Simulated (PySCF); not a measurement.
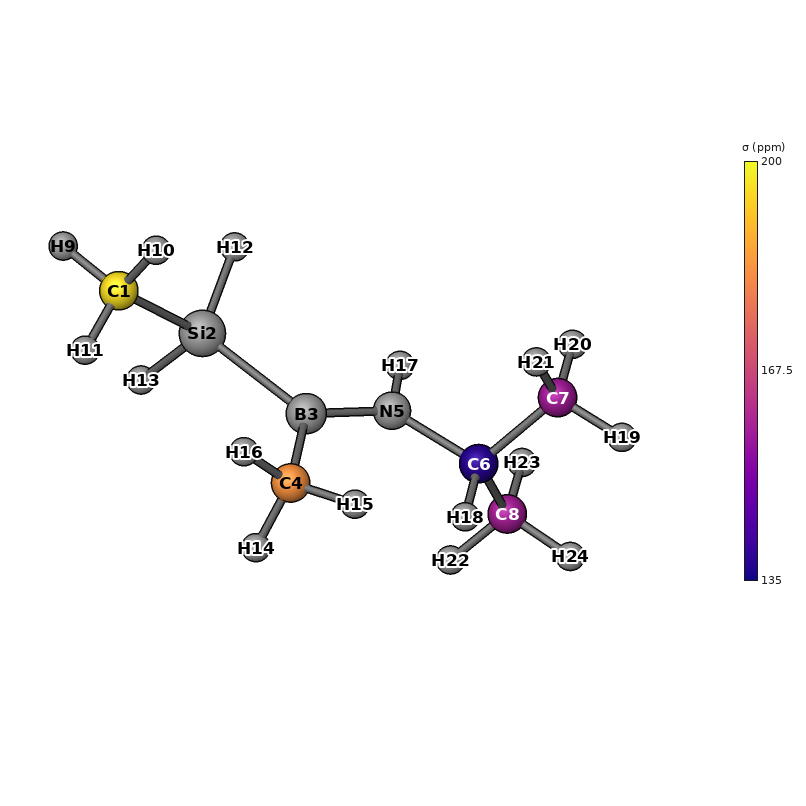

Atoms are coloured by their isotropic NMR shieldings (C only, the others grey). Computed geometry: GFN2-xTB optimisation. No frequency run is at hand to confirm it as a minimum. Properties computed with GIAO PBE0/pcSseg-1 NMR shielding, non-relativistic, gas phase (PySCF 2.14.0).

Which C atom is the most shielded (lowest chemical shift)?

C1 (196.2 ppm).

Which C atom is the least shielded (highest chemical shift)?

C6 (138.0 ppm).

How wide is the range of C shifts?

58.2 ppm.

List the isotropic NMR shieldings of the C atoms.

```csv
atom,σ (ppm)
C1,196.2
C4,183.3
C6,138.0
C7,158.3
C8,159.0
```

The geometry is semi-empirical. Around B, Si such bond lengths and angles can be off by a tenth of an ångström or more and by several degrees, and values that hang on the shape move with them.

Time and hardware: a run of the PBE0/pcSseg-1 NMR shielding calculation behind this (24 atoms in its input) needed 77 s (wall time) on one thread of Arm Neoverse N1, with a peak memory of 0.93 GiB. The host was shared with other jobs, which can slow a run.
